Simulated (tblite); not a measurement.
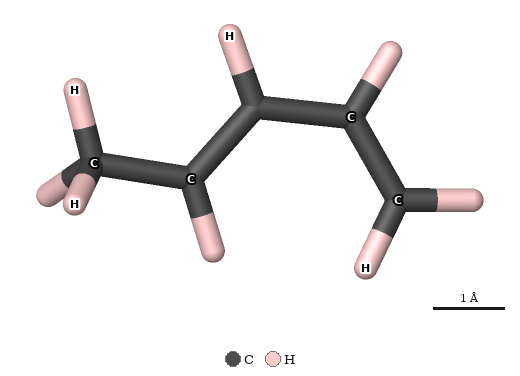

*The input geometry (stick view, seen at a tilt).*

# Run report: C5H8 (charge +1), frequency calculation

The run: frequency calculation of C5H8, charge +1, multiplicity 2. Method and program: GFN2-xTB harmonic vibrations, gas phase (tblite 0.8.0).

## The input
```
{"job": {"kind": "ir", "xc": "GFN2-xTB", "basis": "xTB"}, "charge": 1, "multiplicity": 2}
C      2.418953     0.367656    -0.029010
C      1.436268     0.277411     0.912723
C     -0.442770    -0.526857    -0.521192
C      0.108564    -0.162883     0.694037
C     -1.807596    -0.980037    -0.673032
H      2.281261     0.079870    -1.059443
H      3.398423     0.733084     0.238249
H      1.678328     0.561587     1.929796
H      0.158431    -0.476792    -1.421275
H     -0.531986    -0.209268     1.567352
H     -2.361575    -1.028438     0.260798
H     -1.827571    -1.953585    -1.180818
H     -2.336383    -0.340339    -1.393621
```

The first line tells a small driver script what to run in tblite; the rest is the geometry in Å.

Run as:
```bash
OMP_NUM_THREADS=1 python <driver script> task.json out
```

## What the program printed
```
mode    cm-1     km/mol
  1      48.4      0.88
  2     148.9      7.34
  3     158.8     14.51
  4     217.5      1.26
  5     368.3      9.35
  6     382.8      1.24
  7     583.3      1.80
  8     745.3      8.90
  9     786.2     21.51
 10     899.1     29.39
 11     919.8      1.56
 12     922.8     23.90
 13     960.2     16.00
 14     985.5      5.88
 15    1092.6      5.38
 16    1206.8     14.13
 17    1231.7     14.87
 18    1259.6     51.46
 19    1287.8    403.57
 20    1306.1      4.31
 21    1322.4     37.83
 22    1370.0     27.63
 23    1422.9     26.43
 24    1518.1    156.27
 25    1537.6      2.15
 26    2878.0     38.67
 27    2934.0    110.71
 28    3047.4      5.90
 29    3056.6      1.19
 30    3064.1      6.61
 31    3069.2      0.22
 32    3092.0     32.61
 33    3125.8      8.20
ZPE 280.821  H(298)-E 301.300  G(298)-E 201.103 kJ/mol  S 336.06 J/(mol K)
```

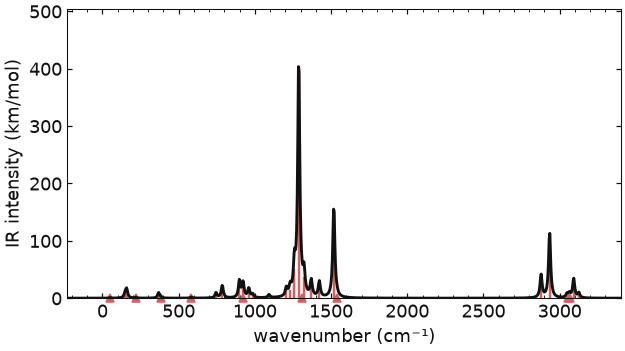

*Harmonic infrared spectrum, unscaled: sticks (degenerate modes added up, dark ones marked on the axis) with a Lorentzian envelope of 16 cm⁻¹ full width, scaled to the tallest stick.*

33 modes from 48 to 3126 cm⁻¹, none imaginary. The strongest line is at 1288 cm⁻¹ (404 km/mol).

## Key numbers

| quantity | value |
| --- | --- |
| outcome | converged |
| total energy | −387.3550 eV |
| zero-point energy | 67.1180 kcal/mol |
| hardware | 1 CPU thread, shared host |
| peak memory | 0.61 GiB |

The GFN2-xTB harmonic vibrations run behind this (13 atoms in its input) took 0.3 s of wall time on one thread of Arm Neoverse V1. The machine was shared with other jobs.
